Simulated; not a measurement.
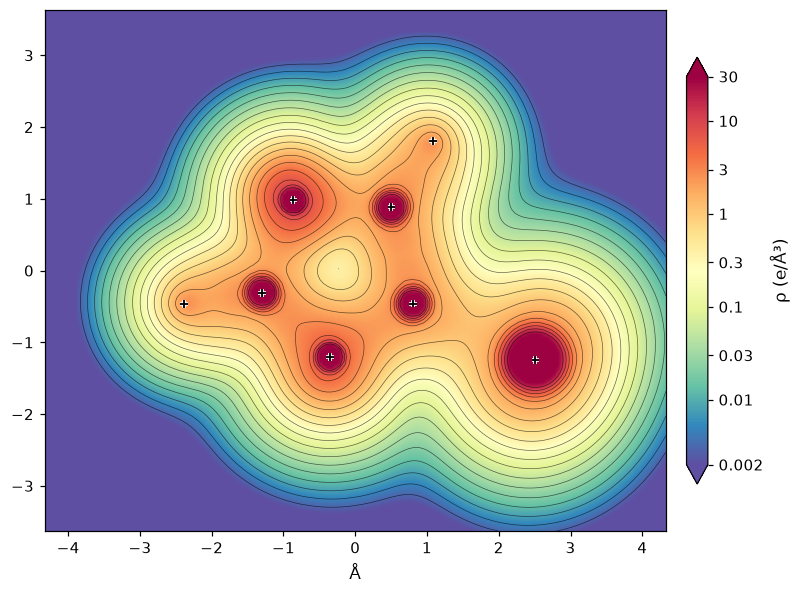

The electron density on a plane through atoms (crosses mark nuclei in the plane).

The calculation used isolated molecule in a Gaussian basis; Kohn-Sham density functional theory, functional PBE0.

Candidates:
A. C₄H₂ClN₃ (SMILES N#Cc1c[nH]nc1Cl)
B. C₃H₂BrNO (SMILES Brc1cocn1)
C. C₃H₈ClGaO (SMILES CO[CH2][Ga]([CH3])[Cl])

**Which system is this?**

Candidate B: C₃H₂BrNO on the molecular plane, which holds C, Br, N, O and H. C–N (1.30 Å): ρ at the midpoint is about 2.6 e/Å³. C–O (1.36 Å): ρ is about 2.3 e/Å³ halfway.

Time and hardware: 3 timed runs behind this needed 3.6 to 15 s of wall time each, on 2 threads of Arm Neoverse V1 or Intel Xeon 6975P-C (Granite Rapids). Shared hosts; development build.
